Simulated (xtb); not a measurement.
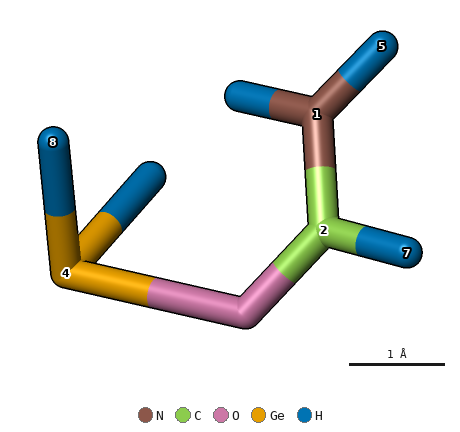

The structure (stick view, seen at a tilt; atoms are numbered from 1 in the order of the input). Sticks mark near contacts. Bond lengths as drawn: C–H 1.10 Å, C–N 1.31 Å, C–O 1.23 Å, Ge–H 1.67 to 1.70 Å, Ge–O 2.24 Å and H–N 1.00 to 1.03 Å.

Energy and gradient calculation, with input and output: CH₅GeNO

CH₅GeNO, computed with GFN-FF (xtb 6.7.1).

The geometry was optimised with GFN2-xTB.

## What the program printed
```
* xtb version 6.7.1
   ID    Z sym.   atoms
    1    7 N      1
    2    6 C      2
    3    8 O      3
    4   32 Ge     4
    5    1 H      5-9

           -------------------------------------------------
          |                Calculation Setup                |
           -------------------------------------------------

          program call               : xtb mol.xyz -I xtb.inp --gff --grad
          coordinate file            : mol.xyz
          omp threads                :                     1

molecular fragmentation (1/2 indicates fragments):
111111112
# atoms in fragment 1/2:     8     1
 fragment masses (1/2) :      118.68        1.01
CMA distance (Bohr)    :   3.148
constraining FC (au)   :  0.0500

          ==================== Thresholds ====================
          CN  :   150.00000
          rep :   500.00000
          disp:  2500.00000
          HB1 :   250.00000
          HB2 :   450.00000

          Pauling EN used:
          Z : 1  EN :  2.20
          Z : 6  EN :  2.55
          Z : 7  EN :  3.04
          Z : 8  EN :  3.44
          Z :32  EN :  2.01
          electric field strengths (au): 0.000

           -------------------------------------------------
          |           Force Field Initialization            |
           -------------------------------------------------

          distances ...
          ----------------------------------------
          generating topology and atomic info file ...
          pair mat ...
          computing topology distances matrix with Floyd-Warshall algo ...
          making topology EEQ charges ...
          #fragments for EEQ constrain: 1
          ----------------------------------------
          generating topology and atomic info file ...
          pair mat ...
          computing topology distances matrix with Floyd-Warshall algo ...
          making topology EEQ charges ...
          #fragments for EEQ constrain: 1
          rings ...
          # BATM   28
          # H in HB   5

  atom   neighbors  erfCN metchar sp-hybrid imet pi  qest     coordinates
    1  N       3    2.79   0.00         3    0    1  -0.295    0.961549    1.792349   -0.194453
    2  C       3    2.79   0.00         2    0    1   0.115    0.803417    0.157565   -2.054945
    3  O       2    1.55   0.00         2    0    1  -0.365   -0.382273   -1.830200   -1.959476
    4  Ge      3    2.22   0.27         3    0    0   0.243   -2.239514   -3.143163    1.611974
    5  H       1    0.98   0.00         0    0    0   0.134    1.945341    3.412619   -0.306684
    6  H       1    0.98   0.00         0    0    0   0.134   -0.041555    1.300472    1.391103
    7  H       1    0.97   0.01         0    0    0   0.044    1.822150    0.653940   -3.798841
    8  H       1    0.86   0.04         0    0    0  -0.004    0.432974   -2.313554    3.083391
    9  H       1    0.83   0.05         0    0    0  -0.004   -3.135056   -0.117711    2.195805

          #atoms :   9
          #bonds :   8
          #angl  :   10
          #tors  :   10
          #nmol  :   1
          #optfrag :   1
           -------------------------------------------------
          |                   G F N - F F                   |
          |          A general generic force-field          |
          |                  Version 1.0.3                  |
           -------------------------------------------------
          Number of HB bonds (bound hydrogen)     18
          Number of HB bonds (unbound hydrogen)   12
          Number of XB bonds                      0

 E+G (total)                   0 d,  0 h,  0 min,  0.000 sec
 distance/D3 list               ...        0 min,  0.000 sec (  0.821%)
 non bonded repulsion           ...        0 min,  0.000 sec ( 12.670%)
 dCN                            ...        0 min,  0.000 sec (  4.012%)
 EEQ energy and q               ...        0 min,  0.000 sec (  6.893%)
 D3                             ...        0 min,  0.000 sec ( 11.841%)
 EEQ gradient                   ...        0 min,  0.000 sec (  2.650%)
 bonds                          ...        0 min,  0.000 sec (  8.108%)
 bend and torsion               ...        0 min,  0.000 sec ( 27.270%)
 bonded ATM                     ...        0 min,  0.000 sec (  5.003%)
 HB/XB (incl list setup)        ...        0 min,  0.000 sec ( 14.345%)

         :::::::::::::::::::::::::::::::::::::::::::::::::::::
         ::                     SUMMARY                     ::
         :::::::::::::::::::::::::::::::::::::::::::::::::::::
         :: total energy              -1.194853933243 Eh    ::
         :: gradient norm              0.133042161766 Eh/a0 ::
         ::.................................................::
         :: bond energy               -1.181728589817 Eh    ::
         :: angle energy               0.010578198577 Eh    ::
         :: torsion energy             0.000263323670 Eh    ::
         :: repulsion energy           0.065586084409 Eh    ::
         :: electrostat energy        -0.085117378228 Eh    ::
         :: dispersion energy         -0.003703548918 Eh    ::
         :: HB energy                  0.000000000000 Eh    ::
         :: XB energy                  0.000000000000 Eh    ::
         :: bonded atm energy         -0.000732022938 Eh    ::
         :: external energy            0.000000000000 Eh    ::
         :: add. restraining           0.000000000000 Eh    ::
         :: total charge               0.000000000000 e     ::
         :::::::::::::::::::::::::::::::::::::::::::::::::::::

           -------------------------------------------------
          |                Property Printout                |
           -------------------------------------------------

molecular dipole:
                 x           y           z       tot (Debye)
 q only:       -0.159       0.182       0.885       2.332

           -------------------------------------------------
          | TOTAL ENERGY               -1.194853933243 Eh   |
          | GRADIENT NORM               0.133042161766 Eh/α |
           -------------------------------------------------
########################################################################
[WARNING] Runtime exception occurred
-1- gfnff_setup: Could not read topology file.
########################################################################

------------------------------------------------------------------------
------------------------------------------------------------------------
 total:
 *  cpu-time:     0 d,  0 h,  0 min,  0.002 sec
 * ratio c/w:     0.999 speedup
 SCF:
 *  cpu-time:     0 d,  0 h,  0 min,  0.000 sec
 * ratio c/w:     0.996 speedup
```

The run was set up as follows.

## Input file (mol.xyz)
```
9
CH5GeNO
N      0.50883     0.94847    -0.10290
C      0.42515     0.08338    -1.08743
O     -0.20229    -0.96850    -1.03691
Ge    -1.18510    -1.66329     0.85302
H      1.02943     1.80588    -0.16229
H     -0.02199     0.68818     0.73614
H      0.96424     0.34605    -2.01026
H      0.22912    -1.22428     1.63166
H     -1.65900    -0.06229     1.16197
```

## File xtb.inp
```
$chrg 0
$spin 0
$end
```

Launch command:
```bash
xtb mol.xyz -I xtb.inp --gff --grad > run.log 2> xtb.err
```

## Key numbers

- outcome: converged
- total energy: −1.194854 hartree
- dispersion energy: −0.003704 hartree
- largest force: 4.223 eV/Å
- dipole moment: 2.33 D
- hardware: 1 thread of Intel Xeon (Sapphire Rapids), 64 GiB of memory available, shared host
- peak memory: 0.078 GiB
